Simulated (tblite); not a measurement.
Geometry relaxation, with input and output: C6H10NSi

The run: geometry relaxation of C6H10NSi, multiplicity 2. Method and program: GFN2-xTB geometry optimisation, gas phase (tblite 0.8.0).

It belongs to a series of runs on one base structure; here: H removed from N.

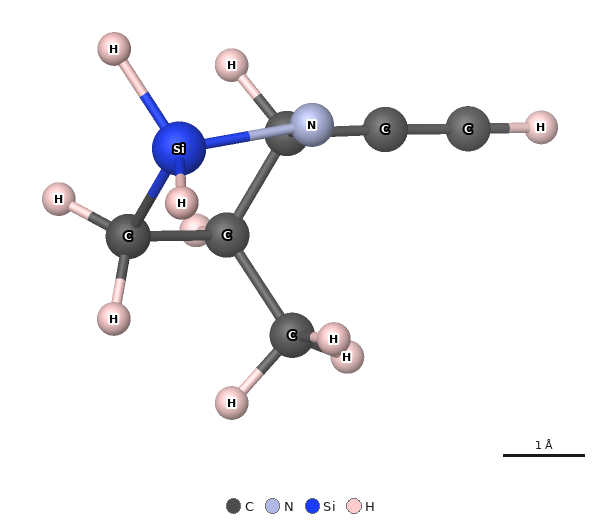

*The input geometry (ball-and-stick view, seen at a tilt).*

Bond lengths as drawn: C–C 1.22 to 1.53 Å, C–H 1.07 to 1.13 Å, C–N 1.43 Å, C–Si 1.89 Å, H–Si 1.45 to 1.48 Å and N–Si 1.81 Å.

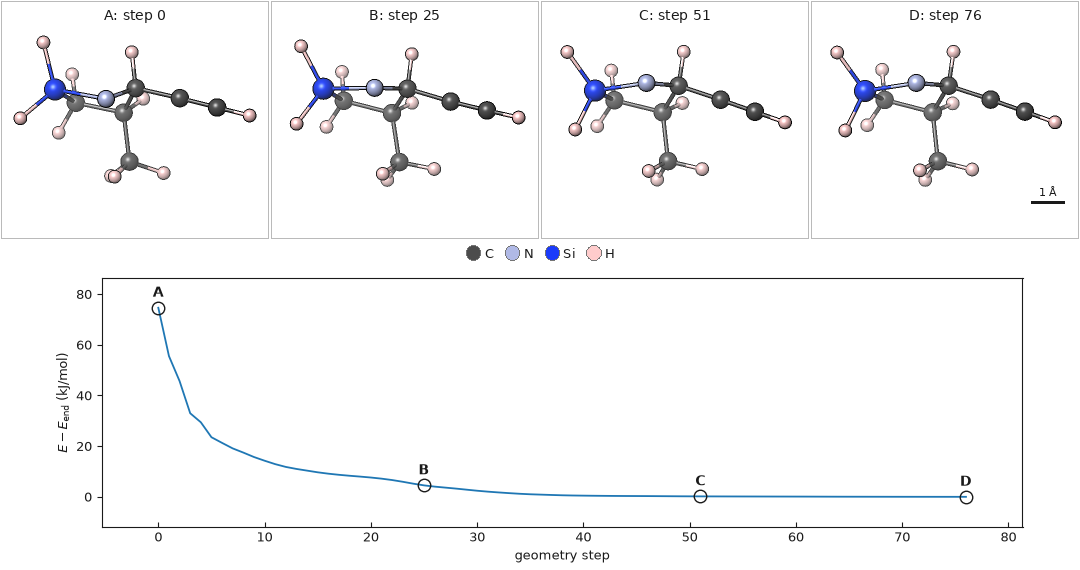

*Frames of the relaxation (ball-and-stick view, seen at a tilt) above the curves, on which the letters mark them (steps are counted from 0).*

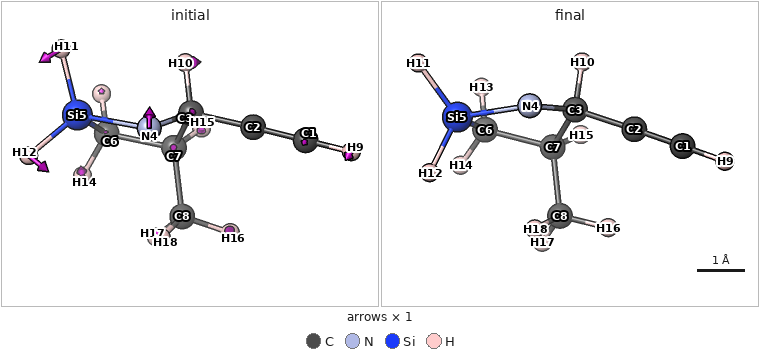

*Before (left) and after (right) the relaxation, at one scale (ball-and-stick view, seen at a tilt). The pink arrows give the displacements, at true length.*

H11 moves most after the best rigid fit: 0.63 Å. Largest moves by element: H 0.63 Å, N 0.52 Å, C 0.17 Å, Si 0.08 Å. Among the contacts that change: N4–Si5 1.812 → 1.709 Å, C3–C7 1.489 → 1.565 Å, C8–H17 1.131 → 1.088 Å, C6–H14 1.117 → 1.087 Å. Among the angles that change: C3–N4–Si5 98.9° → 112.1°, H13–C6–H14 114.7° → 107.3°, C6–Si5–H11 107.0° → 114.3°. The energy falls by 74.6 kJ/mol in 76 geometry steps. The largest force component goes from 2.6 to 0.007 eV/Å. (Atoms are counted from 1 in the order of the input.)

The input and output of the run follow.

The input:
```
{"job": {"kind": "relax", "xc": "GFN2-xTB", "basis": "xTB"}, "charge": 0, "multiplicity": 2}
C      2.865000     1.594200    -0.138800
C      1.685200     1.331300    -0.311300
C      0.296900     0.980600    -0.514500
N     -0.446100     1.300700     0.663700
Si    -2.040400     0.579200     0.192800
C     -1.352600    -0.775300    -0.934200
C      0.140200    -0.467200    -0.825200
C      0.761200    -1.382100     0.201000
H      3.892800     1.835900     0.023300
H     -0.152100     1.555000    -1.372700
H     -2.806800     1.508900    -0.667200
H     -2.775100     0.062500     1.324900
H     -1.734400    -0.637300    -1.936500
H     -1.586400    -1.767800    -0.477700
H      0.563500    -0.619700    -1.831800
H      1.859200    -1.502500     0.107200
H      0.333700    -2.406300    -0.015800
H      0.487300    -1.183800     1.236300
```

The first line tells a small driver script what to run in tblite; the rest is the geometry in Å.

Launched with:
```bash
OMP_NUM_THREADS=1 python <driver script> task.json out
```

What the program printed:
```
step      E/eV     max force
  0    -610.70139    2.659
  1    -610.89903    5.986
  2    -611.00132    3.249
  3    -611.13303    0.643
  4    -611.16994    0.423
  5    -611.23111    0.961
  6    -611.25433    0.560
  7    -611.27683    0.355
  8    -611.29395    0.559
  9    -611.31205    0.574
 10    -611.32718    0.356
 11    -611.34120    0.289
 12    -611.35263    0.307
 13    -611.36087    0.307
 14    -611.36774    0.259
 15    -611.37463    0.244
 16    -611.38025    0.205
 17    -611.38484    0.185
 18    -611.38871    0.125
 19    -611.39219    0.152
 20    -611.39596    0.181
 21    -611.40054    0.186
 22    -611.40626    0.225
 23    -611.41333    0.237
 24    -611.42115    0.285
 25    -611.42807    0.244
 26    -611.43316    0.169
 27    -611.43719    0.153
 28    -611.44120    0.144
 29    -611.44560    0.185
 30    -611.44998    0.173
 31    -611.45373    0.127
 32    -611.45691    0.130
 33    -611.45981    0.145
 34    -611.46244    0.150
 35    -611.46449    0.130
 36    -611.46593    0.162
 37    -611.46733    0.106
 38    -611.46862    0.085
 39    -611.46948    0.064
 40    -611.47007    0.064
 41    -611.47056    0.054
 42    -611.47097    0.044
 43    -611.47132    0.037
 44    -611.47155    0.036
 45    -611.47172    0.035
 46    -611.47191    0.034
 47    -611.47216    0.039
 48    -611.47245    0.046
 49    -611.47273    0.041
 50    -611.47292    0.039
 51    -611.47307    0.029
 52    -611.47319    0.025
 53    -611.47331    0.035
 54    -611.47342    0.023
 55    -611.47351    0.022
 56    -611.47359    0.020
 57    -611.47368    0.029
 58    -611.47377    0.034
 59    -611.47385    0.025
 60    -611.47393    0.021
 61    -611.47403    0.024
 62    -611.47415    0.026
 63    -611.47428    0.024
 64    -611.47439    0.021
 65    -611.47446    0.020
 66    -611.47451    0.020
 67    -611.47457    0.019
 68    -611.47464    0.018
 69    -611.47471    0.021
 70    -611.47476    0.027
 71    -611.47480    0.022
 72    -611.47484    0.012
 73    -611.47487    0.013
 74    -611.47491    0.017
 75    -611.47493    0.017
 76    -611.47495    0.009
```

Trajectory as extended XYZ (Å, eV, eV/Å), 6 of the 77 frames kept, from step=0 to step=76:
```
18
Properties=species:S:1:pos:R:3:forces:R:3 step=0 energy=-610.70139
C     2.8650    1.5942   -0.1388   -1.6780  -0.3370  -0.2340
C     1.6852    1.3313   -0.3113    2.5600   0.7180  -0.0070
C     0.2969    0.9806   -0.5145    0.3450   1.7280   1.1860
N    -0.4461    1.3007    0.6637   -2.0550  -0.8000  -1.3490
Si   -2.0404    0.5792    0.1928    0.6690   1.1200   0.8550
C    -1.3526   -0.7753   -0.9342   -0.4370  -0.0290   1.2320
C     0.1402   -0.4672   -0.8252   -0.2600  -1.5460  -1.4550
C     0.7612   -1.3821    0.2010    0.3120  -1.9690  -0.2580
H     3.8928    1.8359    0.0233   -0.6860  -0.1680  -0.0850
H    -0.1521    1.5550   -1.3727    0.5520  -0.1860   0.3950
H    -2.8068    1.5089   -0.6672    0.0610  -0.0270   0.2740
H    -2.7751    0.0625    1.3249   -0.0260   0.0470   0.2050
H    -1.7344   -0.6373   -1.9365    0.0430  -0.5070  -0.1620
H    -1.5864   -1.7678   -0.4777    0.1070   0.6360  -0.9960
H     0.5635   -0.6197   -1.8318    0.4340  -0.3140   0.2630
H     1.8592   -1.5025    0.1072   -0.5990   0.4280   0.1320
H     0.3337   -2.4063   -0.0158    0.5800   0.7520   0.2260
H     0.4873   -1.1838    1.2363    0.0780   0.4540  -0.2230
18
Properties=species:S:1:pos:R:3:forces:R:3 step=15 energy=-611.37463
C     2.8686    1.6089   -0.1018   -0.0830  -0.0770   0.0250
C     1.7144    1.2923   -0.1871    0.0700   0.0220  -0.1220
C     0.3331    0.9486   -0.4732    0.0290   0.0340  -0.0350
N    -0.6037    1.3674    0.4778    0.1250   0.0810   0.0380
Si   -2.1080    0.5966    0.2120    0.1090   0.0260   0.0350
C    -1.4009   -0.7607   -0.9326    0.0940  -0.0520  -0.0840
C     0.1185   -0.5471   -0.8783    0.0260  -0.0600   0.0730
C     0.7764   -1.4375    0.1726    0.0000  -0.0010   0.0320
H     3.8856    1.8501    0.0044   -0.0530   0.0030   0.0730
H     0.0883    1.5324   -1.3847    0.0470  -0.0160  -0.0410
H    -2.9548    1.5430   -0.5033   -0.2100   0.0570  -0.1110
H    -2.7369    0.1459    1.4370    0.0210  -0.1030   0.1570
H    -1.7580   -0.6475   -1.9554   -0.0160   0.0260  -0.0340
H    -1.6455   -1.7746   -0.6245   -0.0290  -0.0060  -0.0060
H     0.5974   -0.7299   -1.8475   -0.0730  -0.0100   0.0220
H     1.8620   -1.3840    0.1034   -0.0340   0.0890   0.0490
H     0.4875   -2.4784    0.0375   -0.0420   0.0070  -0.0560
H     0.4674   -1.1189    1.1673    0.0180  -0.0230  -0.0160
18
Properties=species:S:1:pos:R:3:forces:R:3 step=30 energy=-611.44998
C     2.8663    1.5693   -0.0177    0.0430   0.0260   0.0410
C     1.7273    1.2876   -0.2574   -0.0460  -0.0280  -0.0810
C     0.3597    0.9551   -0.6016   -0.0820  -0.0180  -0.0100
N    -0.5841    1.4903    0.2868   -0.0210  -0.0020   0.0030
Si   -2.0627    0.6308    0.2389    0.0160  -0.0810   0.0000
C    -1.4104   -0.7233   -0.9482   -0.1110  -0.0020   0.0300
C     0.1107   -0.5661   -0.8946   -0.1640  -0.0250  -0.0500
C     0.7489   -1.4183    0.1969   -0.0070   0.0450  -0.0770
H     3.8594    1.8147    0.2135    0.0260  -0.0080   0.0240
H     0.1627    1.4659   -1.5653    0.0440   0.0000  -0.0310
H    -3.1710    1.3718   -0.3672    0.0390   0.0570   0.0560
H    -2.4153    0.1017    1.5556    0.0440   0.0290   0.0150
H    -1.7750   -0.5342   -1.9598    0.0570  -0.0440   0.0020
H    -1.7279   -1.7278   -0.6759    0.1310  -0.0140  -0.0470
H     0.5660   -0.8299   -1.8578    0.0380   0.0480   0.0780
H     1.8235   -1.2444    0.2006    0.0040  -0.0650   0.0940
H     0.5666   -2.4757    0.0003   -0.0090   0.0820   0.0430
H     0.3466   -1.1614    1.1766   -0.0030  -0.0010  -0.0890
18
Properties=species:S:1:pos:R:3:forces:R:3 step=46 energy=-611.47191
C     2.8430    1.5543    0.0245   -0.0100   0.0140   0.0010
C     1.7194    1.2918   -0.2979    0.0020  -0.0140  -0.0200
C     0.3557    0.9637   -0.6687   -0.0160  -0.0070   0.0020
N    -0.5907    1.5201    0.2024    0.0030  -0.0020   0.0140
Si   -2.0345    0.6067    0.2553    0.0060  -0.0200  -0.0080
C    -1.4118   -0.7339   -0.9655   -0.0040   0.0100  -0.0050
C     0.1068   -0.5611   -0.9230   -0.0180  -0.0230   0.0050
C     0.7195   -1.3916    0.1980    0.0020  -0.0010   0.0130
H     3.8274    1.7825    0.3066    0.0090  -0.0030   0.0050
H     0.1807    1.4568   -1.6457    0.0190   0.0030  -0.0030
H    -3.1844    1.3588   -0.2441    0.0060  -0.0040   0.0100
H    -2.2536    0.0976    1.6103    0.0030  -0.0180  -0.0190
H    -1.7838   -0.5353   -1.9719   -0.0030  -0.0060   0.0050
H    -1.6895   -1.7554   -0.7142    0.0010   0.0330  -0.0060
H     0.5798   -0.8471   -1.8692   -0.0070   0.0150   0.0020
H     1.7907   -1.2151    0.2689    0.0030  -0.0130  -0.0090
H     0.5519   -2.4502    0.0055    0.0100   0.0050   0.0140
H     0.2645   -1.1364    1.1524   -0.0080   0.0320   0.0010
18
Properties=species:S:1:pos:R:3:forces:R:3 step=61 energy=-611.47403
C     2.8417    1.5591    0.0268   -0.0160  -0.0100  -0.0100
C     1.7229    1.2851   -0.3036    0.0140   0.0120   0.0020
C     0.3573    0.9603   -0.6734    0.0060  -0.0040  -0.0020
N    -0.5853    1.5114    0.2055    0.0010  -0.0020  -0.0020
Si   -2.0289    0.5971    0.2562   -0.0030   0.0100   0.0160
C    -1.4124   -0.7330   -0.9760   -0.0100   0.0050   0.0020
C     0.1056   -0.5637   -0.9288   -0.0020   0.0020  -0.0070
C     0.7145   -1.3812    0.2034   -0.0100   0.0060   0.0070
H     3.8272    1.7836    0.3107   -0.0170  -0.0010  -0.0030
H     0.1838    1.4569   -1.6488    0.0020   0.0050   0.0050
H    -3.1752    1.3676   -0.2207   -0.0040  -0.0110   0.0060
H    -2.2453    0.0490    1.5968    0.0020   0.0090  -0.0100
H    -1.7849   -0.5322   -1.9813    0.0080   0.0060  -0.0050
H    -1.6944   -1.7526   -0.7254    0.0030  -0.0050  -0.0100
H     0.5791   -0.8517   -1.8733    0.0160  -0.0040  -0.0040
H     1.7894   -1.2213    0.2605   -0.0080  -0.0210  -0.0090
H     0.5252   -2.4413    0.0431    0.0100   0.0040   0.0030
H     0.2711   -1.0869    1.1520    0.0070   0.0000   0.0210
18
Properties=species:S:1:pos:R:3:forces:R:3 step=76 energy=-611.47495
C     2.8388    1.5588    0.0238    0.0050  -0.0010   0.0020
C     1.7204    1.2876   -0.3092   -0.0070   0.0010   0.0060
C     0.3560    0.9598   -0.6785    0.0020   0.0070   0.0010
N    -0.5885    1.5120    0.1986    0.0050   0.0010   0.0050
Si   -2.0270    0.5904    0.2588    0.0050   0.0010  -0.0020
C    -1.4103   -0.7290   -0.9859   -0.0020   0.0010   0.0020
C     0.1077   -0.5650   -0.9274    0.0000   0.0070  -0.0010
C     0.7105   -1.3770    0.2126   -0.0030  -0.0030  -0.0020
H     3.8225    1.7835    0.3125   -0.0020   0.0010  -0.0050
H     0.1810    1.4545   -1.6545    0.0030  -0.0010  -0.0020
H    -3.1847    1.3544   -0.1991   -0.0030  -0.0050  -0.0050
H    -2.2290    0.0327    1.5971    0.0030   0.0000   0.0020
H    -1.7727   -0.5091   -1.9911   -0.0010   0.0000   0.0000
H    -1.6991   -1.7509   -0.7545    0.0030  -0.0040  -0.0010
H     0.5899   -0.8582   -1.8665   -0.0040  -0.0020   0.0010
H     1.7899   -1.2451    0.2497   -0.0010  -0.0020   0.0010
H     0.4947   -2.4346    0.0730   -0.0020  -0.0070   0.0000
H     0.2911   -1.0583    1.1644   -0.0020   0.0070  -0.0020
```

Summary:

| quantity | value |
| --- | --- |
| outcome | converged |
| total energy | −611.4749 eV |
| hardware | 1 CPU thread, shared host |
| wall time | 1.1 s |
| peak memory | 0.18 GiB |

Hardware: one thread of Intel Xeon Platinum 8259CL. The machine was shared with other jobs.
